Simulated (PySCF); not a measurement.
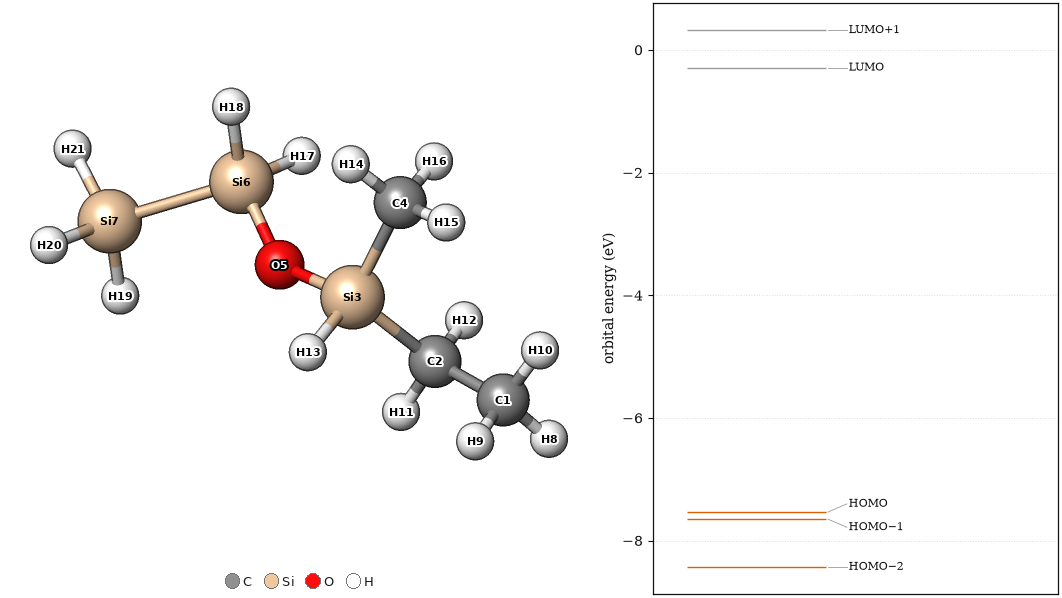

C₃H₁₄OSi₃, SMILES CC[Si@@H](C)O[SiH2][SiH3]. Kohn-Sham orbital energies near the frontier, B3LYP/def2-SVPD (IEF-PCM dichloromethane) in PySCF, at a PBE0-D3(BJ)/def2-SVP geometry (no frequency check); empty levels in grey, levels within 0.03 eV side by side.

Question: Where do the frontier orbitals lie?

Answer: HOMO at −7.53 eV, LUMO at −0.29 eV, 7.24 eV apart.

Question: List the levels with the atoms that carry most of them (a dash for levels above zero or within 0.03 eV of another, where shares mean little).

Answer:
```
orbital  energy (eV)                Löwdin shares
 LUMO+1         0.32                            –
   LUMO        −0.29   Si6 28 %, Si7 20 %, O5 9 %
   HOMO        −7.53  Si7 20 %, Si6 20 %, O5 19 %
 HOMO−1        −7.65   C2 21 %, O5 17 %, Si3 14 %
 HOMO−2        −8.43  C4 21 %, Si3 20 %, H13 16 %
```

Note: one conformer of a flexible molecule; empty levels above zero depend strongly on the basis.

The TDDFT B3LYP/def2-SVPD run behind this (21 atoms in its input) took 80 s of wall time on one thread of Intel Xeon at 2.7 GHz, with a peak memory of 1.3 GiB. The host was shared with other jobs, which can slow a run.
